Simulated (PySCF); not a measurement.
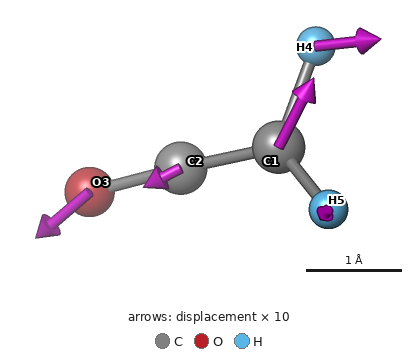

This is a relaxation of C₂H₂O. The starting structure is drawn; purple arrows show the displacements, 10 times their true length. The two geometries are superimposed by the best rigid fit.

The picture is a ball-and-stick view, seen at a tilt.

The start comes from MMFF94s. Its atoms were then displaced at random by about 0.03 Å.

The calculation used PBE0-D3(BJ)/def2-SVP geometry optimisation, gas phase (PySCF 2.14.0, density-fitted response routines). 

What happened in the run?

Answer. After 5 geometry steps the energy has fallen by 0.536 eV. The atom that moves furthest after the best rigid fit is C1 (0.085 Å). Largest moves by element: C 0.085 Å, O 0.082 Å, H 0.078 Å. Among the contacts that change: C1–C2 1.215 → 1.315 Å, C1–H4 1.141 → 1.090 Å, C2–O3 1.129 → 1.161 Å, C1–H5 1.077 → 1.090 Å. Among the angles between lasting bonds that change: C2–C1–H5 128.0° → 119.4°, C2–C1–H4 113.7° → 119.6°, H4–C1–H5 118.2° → 121.0°.

Time and hardware: the PBE0-D3(BJ)/def2-SVP geometry optimisation behind this (5 atoms in its input) took 3.6 s on one thread of Arm Neoverse V2, with a peak memory of 0.26 GiB. The host was shared, so the time is rough.
